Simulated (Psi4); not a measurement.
**B2PLYP/aug-cc-pVDZ (density fitting for correlation) run of C2H5F (SMILES CCF)**

What is the energy change on altering one bond length of C2H5F at B2PLYP/aug-cc-pVDZ (density fitting for correlation)? 

Program for the calculation: Psi4 1.11.

2 further runs of the same task are left out: 2 set aside as unsound or not needed.

## 1. The system as given

The species is C2H5F (8 atoms), meant as a singlet with charge 0. As SMILES, `CCF`. Geometry: relaxed at PBE0-D4/def2-TZVP.

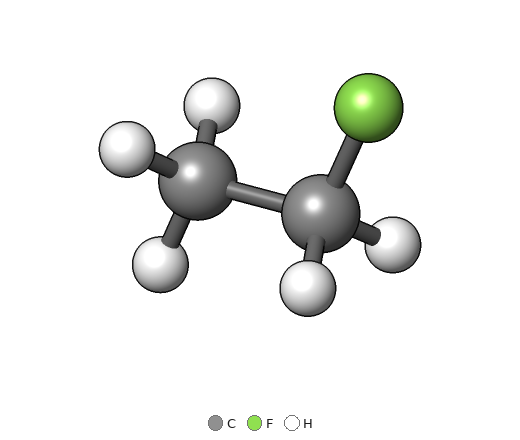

Viewed from a chosen angle; carbon grey, fluorine green, hydrogen white.

## 2. A single-point energy at B2PLYP/aug-cc-pVDZ (density fitting for correlation)

job.json reads:

```json
{
  "schema_name": "qcschema_input",
  "schema_version": 1,
  "molecule": {
    "schema_name": "qcschema_molecule",
    "schema_version": 2,
    "symbols": ["C", "C", "F", "H", "H", "H", "H", "H"],
    "geometry": [-0.81579477, 1.07128574, -0.50002153, 0.71507237, -1.13213492, 0.43558187, 3.14318146, -0.35224495, 1.03273533, -2.72857555, 0.44862098, -0.96867361, 0.03514891, 1.88689154, -2.1928382, -0.94542998, 2.53790219, 0.94448512, 0.87683292, -2.61065664, -1.0011769, -0.10639158, -1.95775627, 2.14446121],
    "molecular_charge": 0,
    "molecular_multiplicity": 1,
    "fix_symmetry": "c1",
    "fix_com": true,
    "fix_orientation": true
  },
  "driver": "energy",
  "model": {
    "method": "b2plyp",
    "basis": "aug-cc-pVDZ"
  },
  "keywords": {
    "reference": "rks",
    "puream": true,
    "e_convergence": 1e-09,
    "d_convergence": 1e-08,
    "scf_type": "pk",
    "dft_radial_points": 99,
    "dft_spherical_points": 590,
    "num_frozen_docc": 3
  }
}
```

Started as:

```sh
psi4 --qcschema job.json -n 1 --memory 1600MB
```

stdout:

```text
Psi4 1.11 release

   => Loading Basis Set <=

    Name: AUG-CC-PVDZ
    Role: ORBITAL
    Keyword: BASIS

         ---------------------------------------------------------
                                   SCF
                              RKS Reference
                        1 Threads,   1525 MiB Core
         ---------------------------------------------------------

  ==> Geometry <==

    Molecular point group: c1
    Full point group: C1

    Geometry (in Bohr), charge = 0, multiplicity = 1:

       Center              X                  Y                   Z               Mass
    ------------   -----------------  -----------------  -----------------  -----------------
         C           -0.815794770000     1.071285740000    -0.500021530000    12.000000000000
         C            0.715072370000    -1.132134920000     0.435581870000    12.000000000000
         F            3.143181460000    -0.352244950000     1.032735330000    18.998403162730
         H           -2.728575550000     0.448620980000    -0.968673610000     1.007825032230
         H            0.035148910000     1.886891540000    -2.192838200000     1.007825032230
         H           -0.945429980000     2.537902190000     0.944485120000     1.007825032230
         H            0.876832920000    -2.610656640000    -1.001176900000     1.007825032230
         H           -0.106391580000    -1.957756270000     2.144461210000     1.007825032230

  Running in c1 symmetry.

  Rotational constants: A =      1.17082  B =      0.23034  C =      0.20755 [cm^-1]
  Rotational constants: A =  35100.21331  B =   6905.36855  C =   6222.19092 [MHz]
  Nuclear repulsion =   79.415969169576840

  Charge       = 0
  Multiplicity = 1
  Electrons    = 26
  Nalpha       = 13
  Nbeta        = 13

  ==> Algorithm <==

  SCF Algorithm Type is PK.
  DIIS enabled.
  MOM disabled.
  Fractional occupation disabled.
  Guess Type is SAD.
  Energy threshold   = 1.00e-09
  Density threshold  = 1.00e-08
  Integral threshold = 1.00e-12

  ==> Primary Basis <==

  Basis Set: AUG-CC-PVDZ
    Blend: AUG-CC-PVDZ
    Number of shells: 52
    Number of basis functions: 114
    Number of Cartesian functions: 120
    Spherical Harmonics?: true
    Max angular momentum: 2

  ==> DFT Potential <==

   => LibXC <=

    Version 7.1.2

   => Composite Functional: B2PLYP <=

    B2PLYP Double Hybrid Exchange-Correlation Functional

    Deriv               =              1
    GGA                 =           TRUE
    Meta                =          FALSE

    Exchange Hybrid     =           TRUE
    MP2 Hybrid          =           TRUE

   => Exchange Functionals <=

    0.4700     XC_GGA_X_B88

   => Exact (HF) Exchange <=

    0.5300               HF

   => Correlation Functionals <=

    0.7300     XC_GGA_C_LYP

   => MP2 Correlation <=

    0.2700       MP2

   => LibXC Density Thresholds  <==

    XC_GGA_C_LYP:  1.00E-14
    XC_GGA_X_B88:  1.00E-15

   => Molecular Quadrature <=

    Radial Scheme          =       TREUTLER
    Pruning Scheme         =           NONE
    Nuclear Scheme         =       TREUTLER

    Blocking Scheme        =         OCTREE
    BS radius alpha        =              1
    Pruning alpha          =              1
    Radial Points          =             99
    Spherical Points       =            590
    Total Points           =         447152
    Total Blocks           =           3180
    Max Points             =            256
    Max Functions          =            114
    Weights Tolerance      =       1.00E-15

  ==> Integral Setup <==

  Using in-core PK algorithm.
   Calculation information:
      Number of atoms:                   8
      Number of AO shells:              52
      Number of primitives:            110
      Number of atomic orbitals:       120
      Number of basis functions:       114

      Integral cutoff                 1.00e-12
      Number of threads:                 1

  Performing in-core PK
  Using 42974580 doubles for integral storage.
  We computed 949988 shell quartets total.
  Whereas there are 950131 unique shell quartets.

  ==> DiskJK: Disk-Based J/K Matrices <==

    J tasked:                  Yes
    K tasked:                  Yes
    wK tasked:                  No
    Memory [MiB]:             1029
    Schwarz Cutoff:          1E-12

  Cached 7.7% of DFT collocation blocks in 0.109 [GiB].

  Minimum eigenvalue in the overlap matrix is 1.5464529753E-04.
  Reciprocal condition number of the overlap matrix is 1.3652510753E-05.
    Using symmetric orthogonalization.

  ==> Pre-Iterations <==

  SCF Guess: Superposition of Atomic Densities via on-the-fly atomic UHF (no occupation information).

   -------------------------
    Irrep   Nso     Nmo
   -------------------------
     A        114     114
   -------------------------
    Total     114     114
   -------------------------

  ==> Iterations <==

                        Total Energy        Delta E     RMS |[F,P]|

   @RKS iter SAD:  -178.14360036286004   -1.78144e+02   0.00000e+00
   @RKS iter   1:  -178.58759026009076   -4.43990e-01   4.95766e-03 DIIS/ADIIS
   @RKS iter   2:  -178.65794073362042   -7.03505e-02   3.80945e-03 DIIS/ADIIS
   @RKS iter   3:  -178.75391029329197   -9.59696e-02   1.93904e-04 DIIS/ADIIS
   @RKS iter   4:  -178.75418919639233   -2.78903e-04   6.39673e-05 DIIS
   @RKS iter   5:  -178.75420864529733   -1.94489e-05   3.63220e-05 DIIS
   @RKS iter   6:  -178.75421465627051   -6.01097e-06   4.56009e-06 DIIS
   @RKS iter   7:  -178.75421478339604   -1.27126e-07   1.40862e-06 DIIS
   @RKS iter   8:  -178.75421479673346   -1.33374e-08   2.92244e-07 DIIS
   @RKS iter   9:  -178.75421479739811   -6.64642e-10   4.76067e-08 DIIS
   @RKS iter  10:  -178.75421479742130   -2.31921e-11   6.73569e-09 DIIS
  Energy and wave function converged.

  ==> Post-Iterations <==

   Electrons on quadrature grid:
      Ntotal   =   25.9999997933 ; deviation = -2.067e-07

    Orbital Energies [Eh]
    ---------------------

    Doubly Occupied:

       1A    -25.357319     2A    -10.702806     3A    -10.625702
       4A     -1.358779     5A     -0.882799     6A     -0.730846
       7A     -0.583383     8A     -0.580815     9A     -0.538426
      10A     -0.475565    11A     -0.461283    12A     -0.415299
      13A     -0.403720

    Virtual:

      14A      0.012186    15A      0.029403    16A      0.032700
      17A      0.040938    18A      0.062894    19A      0.080937
      20A      0.091244    21A      0.112941    22A      0.116002
      23A      0.127495    24A      0.136775    25A      0.138119
      26A      0.161741    27A      0.193349    28A      0.206975
      29A      0.214505    30A      0.232265    31A      0.247278
      32A      0.277094    33A      0.291269    34A      0.297583
      35A      0.314539    36A      0.341737    37A      0.351181
      38A      0.363639    39A      0.366345    40A      0.385923
      41A      0.410158    42A      0.422900    43A      0.437660
      44A      0.458599    45A      0.459297    46A      0.488062
      47A      0.490683    48A      0.514663    49A      0.530196
      50A      0.548128    51A      0.553779    52A      0.566258
      53A      0.584171    54A      0.615541    55A      0.623504
      56A      0.647759    57A      0.656604    58A      0.708923
      59A      0.715010    60A      0.726619    61A      0.768140
      62A      0.808191    63A      0.864202    64A      0.878036
      65A      0.961478    66A      0.982015    67A      1.060189
      68A      1.067480    69A      1.128155    70A      1.252719
      71A      1.254863    72A      1.311816    73A      1.327085
      74A      1.406889    75A      1.422029    76A      1.484472
      77A      1.508046    78A      1.591572    79A      1.627038
      80A      1.674316    81A      1.719194    82A      1.733945
      83A      1.740434    84A      1.784289    85A      1.815556
      86A      1.850306    87A      1.909025    88A      1.916914
      89A      2.003936    90A      2.007991    91A      2.016877
      92A      2.049610    93A      2.057256    94A      2.067578
      95A      2.115628    96A      2.277731    97A      2.283479
      98A      2.368841    99A      2.439516   100A      2.448327
     101A      2.536185   102A      2.542516   103A      2.646468
     104A      2.692973   105A      2.753927   106A      2.767528
     107A      2.881071   108A      2.911186   109A      3.409877
     110A      4.748742   111A      4.756577   112A      4.839513
     113A      4.861595   114A      4.875259

    Final Occupation by Irrep:
              A
    DOCC [    13 ]
    NA   [    13 ]
    NB   [    13 ]

  @RKS Final Energy:  -178.75421479742130

   => Energetics <=

    Nuclear Repulsion Energy =             79.4159691695768402
    One-Electron Energy =                -402.1302388575675195
    Two-Electron Energy =                 155.0570591728048839
    DFT Exchange-Correlation Energy =     -11.0970042822355008
    Empirical Dispersion Energy =           0.0000000000000000
    VV10 Nonlocal Energy =                  0.0000000000000000
    Total Energy =                       -178.7542147974212980

Computation Completed

Properties will be evaluated at   0.000000,   0.000000,   0.000000 [a0]

Properties computed using the SCF density matrix

 Multipole Moments:

 ------------------------------------------------------------------------------------
     Multipole            Electronic (a.u.)      Nuclear  (a.u.)        Total (a.u.)
 ------------------------------------------------------------------------------------

 L = 1.  Multiply by 2.5417464519 to convert [e a0] to [Debye]
 Dipole X            :        -25.5706112           24.8158835           -0.7547277
 Dipole Y            :          3.0720857           -3.2302978           -0.1582121
 Dipole Z            :         -8.0373074            7.8342376           -0.2030698
 Magnitude           :                                                    0.7974223

 ------------------------------------------------------------------------------------

	total time  =         28 seconds =       0.47 minutes

   => Loading Basis Set <=

    Name: (AUG-CC-PVDZ AUX)
    Role: RIFIT
    Keyword: DF_BASIS_MP2

	 --------------------------------------------------------
	                          DF-MP2
	      2nd-Order Density-Fitted Moller-Plesset Theory
	              RMP2 Wavefunction,   1 Threads

	 --------------------------------------------------------

   => Auxiliary Basis Set <=

  Basis Set: (AUG-CC-PVDZ AUX)
    Blend: AUG-CC-PVDZ-RI
    Number of shells: 111
    Number of basis functions: 331
    Number of Cartesian functions: 383
    Spherical Harmonics?: true
    Max angular momentum: 3

	 --------------------------------------------------------
	                 NBF =   114, NAUX =   331
	 --------------------------------------------------------
	   CLASS    FOCC     OCC    AOCC    AVIR     VIR    FVIR
	   PAIRS       3      13      10     101     101       0
	 --------------------------------------------------------

	-----------------------------------------------------------
	 ==================> DF-MP2 Energies <====================
	-----------------------------------------------------------
	 Reference Energy          =    -178.7542147974212980 [Eh]
	 Singles Energy            =      -0.0000000000000000 [Eh]
	 Same-Spin Energy          =      -0.1484618448725266 [Eh]
	 Opposite-Spin Energy      =      -0.4616913665769517 [Eh]
	 Correlation Energy        =      -0.6101532114494783 [Eh]
	 Total Energy              =    -179.3643680088707697 [Eh]
	-----------------------------------------------------------
	 ================> DF-SCS-MP2 Energies <==================
	-----------------------------------------------------------
	 SCS Same-Spin Scale       =       0.3333333333333333 [-]
	 SCS Opposite-Spin Scale   =       1.2000000000000000 [-]
	 SCS Same-Spin Energy      =      -0.0494872816241755 [Eh]
	 SCS Opposite-Spin Energy  =      -0.5540296398923420 [Eh]
	 SCS Correlation Energy    =      -0.6035169215165175 [Eh]
	 SCS Total Energy          =    -179.3577317189378277 [Eh]
	-----------------------------------------------------------

    B2PLYP Energy Summary
    ---------------------
    DFT Reference Energy                  =  -178.7542147974212980
    Scaled MP2 Correlation                =    -0.1647413670913592
    @Final double-hybrid DFT total energy =  -178.9189561645126503

	total time  =          0 seconds =       0.00 minutes

    Psi4 run time: 0:00:28.54
```

The result, in JSON:

```text
{
 "driver": "energy",
 "model": {
  "method": "b2plyp",
  "basis": "aug-cc-pVDZ"
 },
 "success": true,
 "return_result": -178.91895616451265,
 "properties": {
  "calcinfo_nbasis": 114,
  "calcinfo_nmo": 114,
  "calcinfo_nalpha": 13,
  "calcinfo_nbeta": 13,
  "calcinfo_natom": 8,
  "nuclear_repulsion_energy": 79.41596916957684,
  "return_energy": -178.91895616451265,
  "scf_one_electron_energy": -402.1302388575675,
  "scf_two_electron_energy": 155.05705917280488,
  "scf_xc_energy": -11.0970042822355,
  "scf_dipole_moment": [-0.7547277033733266, -0.1582121187550971, -0.20306977346596966],
  "scf_total_energy": -178.7542147974213,
  "scf_iterations": 10
 }
}
```

Wall time 30 s (1 thread of AMD EPYC 7R43 (Zen 3), shared host); peak memory 0.7 GiB.

(Continued in part 2 of 2.)
